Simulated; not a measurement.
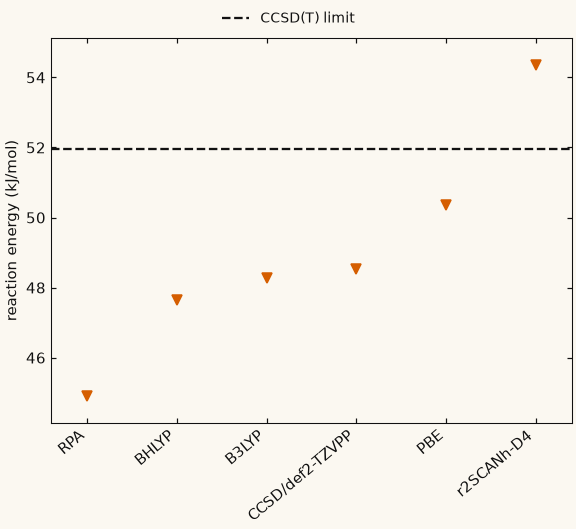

Electronic reaction energy of C₂H₉AsSi (C[AsH]C[SiH3]) + CH₄ (C) → C₃H₉As (CC[AsH]C) + SiH₄ ([SiH4]) (SMILES in brackets) at several levels (functionals in def2-TZVPP unless a basis is named), isolated molecules at PBE0-D4 triple-zeta geometries, minima by their frequencies, no zero-point or thermal terms. The line is frozen-core CCSD(T) at the basis limit (MP2 extrapolated from triple and quadruple zeta, plus CCSD(T) less MP2 in a smaller set). RPA holds a correlation term that converges slowly with the basis, so part of the distance to the limit is basis error. No dispersion term is added to BHLYP, B3LYP and PBE. The distance of CCSD/def2-TZVPP to the limit includes basis error.

> Which level comes closest to the line (CCSD(T) limit), and which misses most?

Closest PBE (50.3 kJ/mol), against 52.0 kJ/mol; farthest RPA (44.9 kJ/mol).

> Give the values.

```csv
level,kJ/mol,less CCSD(T) limit
RPA,44.9,−7.1
BHLYP,47.7,−4.3
B3LYP,48.3,−3.7
CCSD/def2-TZVPP,48.5,−3.4
PBE,50.3,−1.6
r2SCANh-D4,54.4,2.4
CCSD(T) limit,52.0,0.0
```

Note: no scalar relativity up to krypton; outer-core shells are correlated without core-valence functions, which makes the correlated values less sure; one conformer of each flexible molecule.
